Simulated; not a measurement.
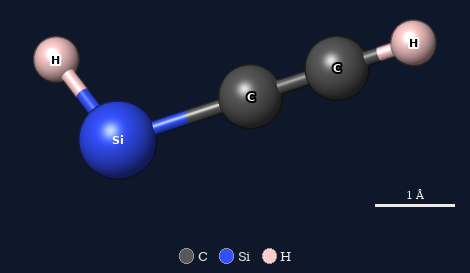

Figure 1. The input geometry (ball-and-stick view, seen at a tilt).

## Run report: C2H2Si, geometry relaxation

The run: geometry relaxation of C2H2Si. Method and program: wB97X-V/def2-SVP, RKS.

Figures and captions count atoms from 1; the log counts them from 0 in places.

What the program printed:
```
The last accepted step is kept in runs//last_step.txt (removed where the run ends without a failure and the disk answers)
Functional definition: wB97X-V
  name "wB97X-V"
  parameter omega = 0.3/bohr
  parameter cx = 0.167
  parameter cx1 = 0.603
  parameter cx2 = 1.194
  parameter css0 = 0.556
  parameter css1 = -0.257
  parameter cos0 = 1.219
  parameter cos1 = -1.850
  parameter b = 6.0
  parameter c = 0.01
  exchange = spin_sum(e_x_unif_sr(omega)*poly(b97_u_x, 1 - cx, cx1, cx2)) + cx*exact_x_sr(omega) + exact_x_lr(omega)
  correlation = spin_sum(e_c_pw_same_spin*poly(b97_u_same, css0, css1))
      + integral(e_c_pw_opposite_spin*poly(b97_u_opposite, cos0, cos1)) + vv10(b, c)
609 factors; integrals over basis functions are off by at most 2.5e-4 eV
221 factors; integrals over basis functions are off by at most 7.7e-7 eV
mean field evaluation 1: about -9971.8432 eV, gradient 2.7e1 eV
mean field evaluation 2: about -9973.0630 eV, gradient 1.9e1 eV
mean field evaluation 4: about -9974.0677 eV, gradient 3.5e-1 eV
mean field evaluation 8: about -9974.0709 eV, gradient 1.7e-2 eV
mean field evaluation 16: about -9974.0709 eV, gradient 2.6e-5 eV
mean field -9974.07091933 eV, -366.5403456174 hartree, gradient 2.6e-5 eV, S^2 0.000000; 0 other end points of the search recorded, 0 dependent functions left out
the calculation of the forces begins
reference -9974.07091794 eV, -366.5403455664 hartree; 14, 14 occupied and 42, 42 virtual orbitals, 609 factors
relax step   1: F+E_penalty+E_count = -9974.07091933 eV  Δ(F+E_penalty+E_count) = +0.000e0 eV  max|allowed force component| = 1.855e0 eV/Å  Δτ_max = 0.0000 Å  (27 SCF iters, accepted)
these checks for a lower state are left out or cut short: starts, cluster_reference, orbital_swaps, neighbouring_geometries, increment
609 factors; integrals over basis functions are off by at most 3.0e-4 eV
221 factors; integrals over basis functions are off by at most 8.8e-7 eV
mean field -9974.32839804 eV, -366.5498077855 hartree, gradient 1.8e-5 eV, S^2 0.000000; 0 other end points of the search recorded, 0 dependent functions left out
the calculation of the forces begins
reference -9974.32839664 eV, -366.5498077340 hartree; 14, 14 occupied and 42, 42 virtual orbitals, 609 factors
relax step   2: F+E_penalty+E_count = -9974.32839804 eV  Δ(F+E_penalty+E_count) = -2.575e-1 eV  max|allowed force component| = 3.992e-1 eV/Å  Δτ_max = 0.1954 Å  (32 SCF iters, accepted)
these checks for a lower state are left out or cut short: starts, cluster_reference, orbital_swaps, neighbouring_geometries, increment
609 factors; integrals over basis functions are off by at most 3.2e-4 eV
221 factors; integrals over basis functions are off by at most 8.6e-7 eV
mean field -9974.33465057 eV, -366.5500375617 hartree, gradient 1.7e-5 eV, S^2 0.000000; 0 other end points of the search recorded, 0 dependent functions left out
the calculation of the forces begins
reference -9974.33464917 eV, -366.5500375103 hartree; 14, 14 occupied and 42, 42 virtual orbitals, 609 factors
relax step   3: F+E_penalty+E_count = -9974.33465057 eV  Δ(F+E_penalty+E_count) = -6.253e-3 eV  max|allowed force component| = 1.294e-1 eV/Å  Δτ_max = 0.0115 Å  (29 SCF iters, accepted)
these checks for a lower state are left out or cut short: starts, cluster_reference, orbital_swaps, neighbouring_geometries, increment
609 factors; integrals over basis functions are off by at most 3.2e-4 eV
221 factors; integrals over basis functions are off by at most 8.7e-7 eV
mean field evaluation 32: about -9974.3368 eV, gradient 1.8e-2 eV
mean field -9974.33681577 eV, -366.5501171314 hartree, gradient 2.3e-5 eV, S^2 0.000000; 0 other end points of the search recorded, 0 dependent functions left out
the calculation of the forces begins
reference -9974.33681437 eV, -366.5501170799 hartree; 14, 14 occupied and 42, 42 virtual orbitals, 609 factors
relax step   4: F+E_penalty+E_count = -9974.33681577 eV  Δ(F+E_penalty+E_count) = -2.165e-3 eV  max|allowed force component| = 9.354e-2 eV/Å  Δτ_max = 0.0197 Å  (28 SCF iters, accepted)
these checks for a lower state are left out or cut short: starts, cluster_reference, orbital_swaps, neighbouring_geometries, increment
609 factors; integrals over basis functions are off by at most 3.4e-4 eV
221 factors; integrals over basis functions are off by at most 8.8e-7 eV
mean field -9974.33684294 eV, -366.5501181298 hartree, gradient 1.9e-5 eV, S^2 0.000000; 0 other end points of the search recorded, 0 dependent functions left out
the calculation of the forces begins
reference -9974.33684154 eV, -366.5501180783 hartree; 14, 14 occupied and 42, 42 virtual orbitals, 609 factors
relax step   5: F+E_penalty+E_count = -9974.33684294 eV  Δ(F+E_penalty+E_count) = -2.717e-5 eV  max|allowed force component| = 2.464e-1 eV/Å  Δτ_max = 0.0257 Å  (29 SCF iters, accepted)
these checks for a lower state are left out or cut short: starts, cluster_reference, orbital_swaps, neighbouring_geometries, increment
609 factors; integrals over basis functions are off by at most 3.5e-4 eV
221 factors; integrals over basis functions are off by at most 8.9e-7 eV
mean field -9974.33945828 eV, -366.5502142419 hartree, gradient 1.5e-5 eV, S^2 0.000000; 0 other end points of the search recorded, 0 dependent functions left out
the calculation of the forces begins
reference -9974.33945688 eV, -366.5502141904 hartree; 14, 14 occupied and 42, 42 virtual orbitals, 609 factors
relax step   6: F+E_penalty+E_count = -9974.33945828 eV  Δ(F+E_penalty+E_count) = -2.615e-3 eV  max|allowed force component| = 1.388e-2 eV/Å  Δτ_max = 0.0202 Å  (29 SCF iters, accepted)
these checks for a lower state are left out or cut short: starts, cluster_reference, orbital_swaps, neighbouring_geometries, increment
609 factors; integrals over basis functions are off by at most 3.5e-4 eV
221 factors; integrals over basis functions are off by at most 8.9e-7 eV
mean field -9974.33947472 eV, -366.5502148458 hartree, gradient 1.6e-5 eV, S^2 0.000000; 0 other end points of the search recorded, 0 dependent functions left out
the calculation of the forces begins
reference -9974.33947332 eV, -366.5502147943 hartree; 14, 14 occupied and 42, 42 virtual orbitals, 609 factors
relax step   7: F+E_penalty+E_count = -9974.33947472 eV  Δ(F+E_penalty+E_count) = -1.643e-5 eV  max|allowed force component| = 4.693e-3 eV/Å  Δτ_max = 0.0027 Å  (27 SCF iters, accepted)
609 factors; integrals over basis functions are off by at most 3.5e-4 eV
221 factors; integrals over basis functions are off by at most 8.9e-7 eV
mean field evaluation 64: about -9974.3395 eV, gradient 3.4e-4 eV
```

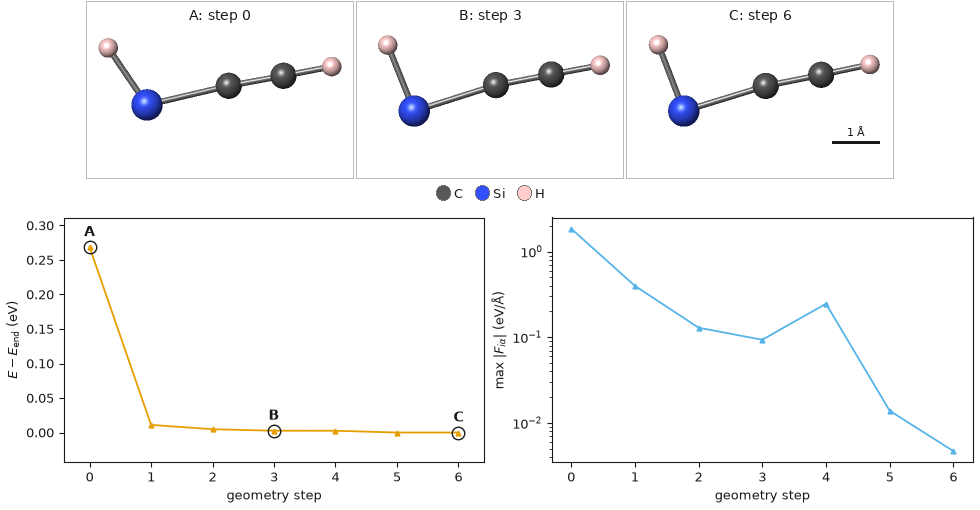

Figure 2. Frames of the relaxation (ball-and-stick view, seen on its broad side) above the curves, on which the letters mark them (the first geometry is step 0 here and step 1 in the log).

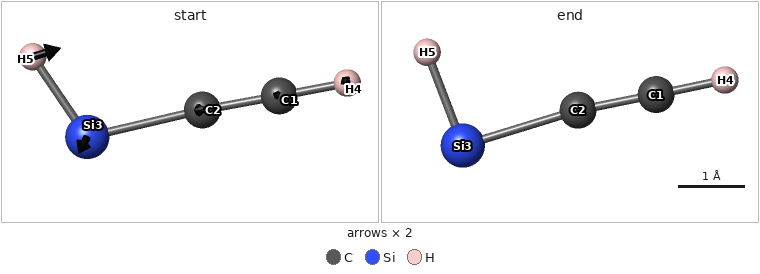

Figure 3. Before (left) and after (right) the relaxation, at one scale (ball-and-stick view, seen on its broad side). The black arrows give the displacements, magnified 2 times. Over 6 geometry steps the energy falls by 0.269 eV. Largest force component: 1.9 eV/Å at the start, 0.0047 eV/Å at the end. The atom that moves furthest after the best rigid fit is H5 (0.23 Å). Largest moves by element: H 0.23 Å, Si 0.15 Å, C 0.09 Å. Among the contacts that change: C2–Si3 1.806 → 1.851 Å, Si3–H5 1.485 → 1.526 Å, C1–C2 1.209 → 1.221 Å, C1–H4 1.066 → 1.078 Å. Among the angles that change: C2–Si3–H5 111.2° → 94.0°. (Atoms are counted from 1 in the order of the input.)

```
mean field -9974.33947472 eV, -366.5502148458 hartree, gradient 1.6e-5 eV, S^2 0.000000; 1 other end points of the search recorded, 0 dependent functions left out
the calculation of the forces begins
reference -9974.33947332 eV, -366.5502147943 hartree; 14, 14 occupied and 42, 42 virtual orbitals, 609 factors
Total energy: -9974.33947332 eV, -366.5502147943 hartree
Atom 0 at     0.114398    -0.634156    -1.577511 Å, force    -0.000497     0.001843     0.004693 eV/Å
Atom 1 at     0.183800    -0.161182    -0.453475 Å, force     0.001359    -0.000213    -0.002131 eV/Å
Atom 2 at     0.359698     0.393722     1.303364 Å, force    -0.000524    -0.000315     0.000064 eV/Å
Atom 3 at     0.048907    -1.042045    -2.573522 Å, force    -0.000270    -0.001067    -0.002322 eV/Å
Atom 4 at    -0.186804     1.791860     1.028145 Å, force    -0.000067    -0.000248    -0.000304 eV/Å
Dipole moment:    -0.035506    -0.025225    -0.212622 e Å
```

Trajectory as extended XYZ (Å, eV, eV/Å), 7 frames, from step=1 to step=7:
```
5
Properties=species:S:1:pos:R:3:forces:R:3 step=1 energy=-9974.07092
C     0.1181   -0.6800   -1.6057   -0.0412  -0.4332  -0.7127
C     0.1204   -0.2137   -0.4901   -0.4142   1.2071   0.1668
Si    0.3383    0.4667    1.1688    0.9155  -1.1135   1.8546
H     0.1003   -1.0892   -2.5903    0.0283  -0.2409  -0.4313
H    -0.1571    1.8644    1.2443   -0.4885   0.5805  -0.8773
5
Properties=species:S:1:pos:R:3:forces:R:3 step=2 energy=-9974.32840
C     0.1064   -0.6305   -1.5823   -0.0546   0.0197   0.1655
C     0.1192   -0.1543   -0.4561    0.0624  -0.1225  -0.3992
Si    0.3875    0.3864    1.2757   -0.0971   0.3714   0.2879
H     0.0885   -1.0607   -2.5693   -0.0119   0.0097  -0.0727
H    -0.1817    1.8073    1.0590    0.1012  -0.2783   0.0184
5
Properties=species:S:1:pos:R:3:forces:R:3 step=3 energy=-9974.33465
C     0.1073   -0.6308   -1.5834   -0.0515  -0.0152   0.0560
C     0.1259   -0.1507   -0.4598    0.0894  -0.0566  -0.1294
Si    0.3831    0.3929    1.2842   -0.0547   0.1263   0.0982
H     0.0839   -1.0622   -2.5710   -0.0100   0.0258  -0.0290
H    -0.1802    1.7990    1.0569    0.0268  -0.0804   0.0042
5
Properties=species:S:1:pos:R:3:forces:R:3 step=4 energy=-9974.33682
C     0.1085   -0.6307   -1.5808   -0.0354  -0.0301   0.0422
C     0.1406   -0.1621   -0.4533    0.0615  -0.0026  -0.0856
Si    0.3788    0.3946    1.2904   -0.0396   0.0935   0.0874
H     0.0749   -1.0507   -2.5724   -0.0086   0.0097  -0.0450
H    -0.1827    1.7972    1.0431    0.0221  -0.0706   0.0010
5
Properties=species:S:1:pos:R:3:forces:R:3 step=5 energy=-9974.33684
C     0.1078   -0.6513   -1.5733    0.0412   0.1842   0.1514
C     0.1624   -0.1676   -0.4494   -0.0006  -0.1449  -0.2464
Si    0.3718    0.4004    1.3018   -0.0264   0.0074  -0.0351
H     0.0638   -1.0312   -2.5850   -0.0239  -0.0113   0.1361
H    -0.1858    1.7978    1.0329    0.0098  -0.0354  -0.0060
5
Properties=species:S:1:pos:R:3:forces:R:3 step=6 energy=-9974.33946
C     0.1141   -0.6348   -1.5774   -0.0039  -0.0035  -0.0139
C     0.1811   -0.1618   -0.4533    0.0053   0.0032   0.0022
Si    0.3609    0.3943    1.3028   -0.0013  -0.0017   0.0023
H     0.0504   -1.0419   -2.5742    0.0003   0.0031   0.0118
H    -0.1866    1.7924    1.0291   -0.0004  -0.0011  -0.0024
5
Properties=species:S:1:pos:R:3:forces:R:3 step=7 energy=-9974.33948
C     0.1144   -0.6342   -1.5775   -0.0005   0.0018   0.0047
C     0.1838   -0.1612   -0.4535    0.0014  -0.0002  -0.0021
Si    0.3597    0.3937    1.3034   -0.0005  -0.0003   0.0001
H     0.0489   -1.0420   -2.5735   -0.0003  -0.0011  -0.0023
H    -0.1868    1.7919    1.0281   -0.0001  -0.0002  -0.0003
```

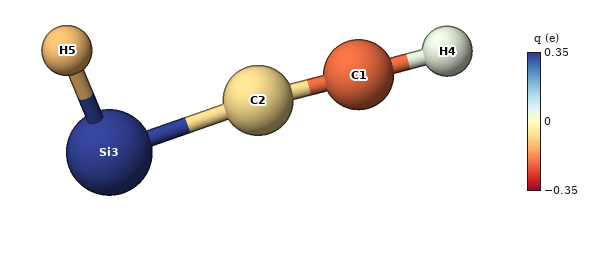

Figure 4. Mulliken charges, as the colour of each atom (ball-and-stick view, seen at a tilt; atoms are numbered from 1 in the order of the input). By element: C −0.20 to −0.07, Si +0.33 and H −0.11 to +0.05 e.

The run was set up as follows.

The input:
```yaml
crystal:
  periodic: [false, false, false]
  atoms:
    - {symbol: C, position_ang: [0.118100, -0.680000, -1.605700]}
    - {symbol: C, position_ang: [0.120400, -0.213700, -0.490100]}
    - {symbol: Si, position_ang: [0.338300, 0.466700, 1.168800]}
    - {symbol: H, position_ang: [0.100300, -1.089200, -2.590300]}
    - {symbol: H, position_ang: [-0.157100, 1.864400, 1.244300]}
basis:
  gaussian: {orbitals: def2-SVP}
hamiltonian: {xc: {name: wB97X-V}}
relax: {}
```

Launched with:
```bash
dft run in.yaml --threads 1 --pin off --max-ram 3480MiB --events-out events.jsonl --progress --plain --runs-dir runs
```

Results in brief:

```csv
quantity,value
outcome,converged
total energy,−366.550215 hartree
basis functions,56
largest force,0.005 eV/Å
SCF solution under orbital rotations,stable
dipole moment,1.04 D
hardware,"1 thread of AMD EPYC (Zen 5), 128 GiB of memory available, shared host"
wall time,14 s
peak memory,0.15 GiB
```
